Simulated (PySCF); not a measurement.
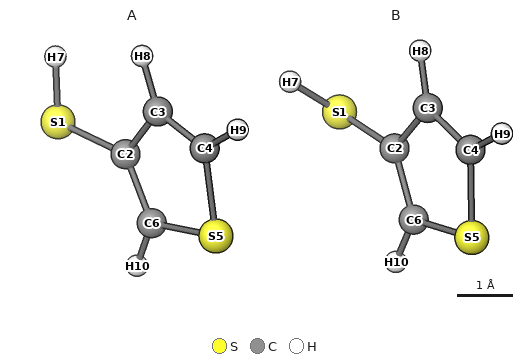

Two geometries of C4H4S2, drawn at one scale. One is the start of a relaxation, the other its converged end. The picture is a ball-and-stick view, seen from a free direction.

Level of theory: PySCF, PBE0-D3(BJ)/def2-TZVP geometry optimisation, gas phase. 

Question: Which geometry has the lower energy?

Answer: Structure B is the relaxed one. The start comes from GFN2-xTB. Its atoms were then displaced at random by about 0.01 Å. After 12 geometry steps the energy has fallen by 16.1 kJ/mol. The largest move after the best rigid fit is that of H7, 0.73 Å. Largest moves by element: H 0.73 Å, S 0.41 Å, C 0.15 Å. Some distances before and after: C3–C4 1.307 → 1.361 Å, S1–H7 1.309 → 1.344 Å, S1–C2 1.792 → 1.760 Å, C4–H9 1.109 → 1.079 Å. Among the angles between lasting bonds that change: S5–C4–H9 117.8° → 120.3°, C4–C3–H8 126.5° → 124.1°, C3–C4–S5 114.0° → 111.7°. Among other motions, torsion angles change about S1–C2 by about 55°.

Timing: the PBE0-D3(BJ)/def2-TZVP geometry optimisation behind this (10 atoms in its input) took 7.8 min (wall time) on one thread of Arm Neoverse N1, with a peak memory of 0.93 GiB. The host was shared with other jobs.
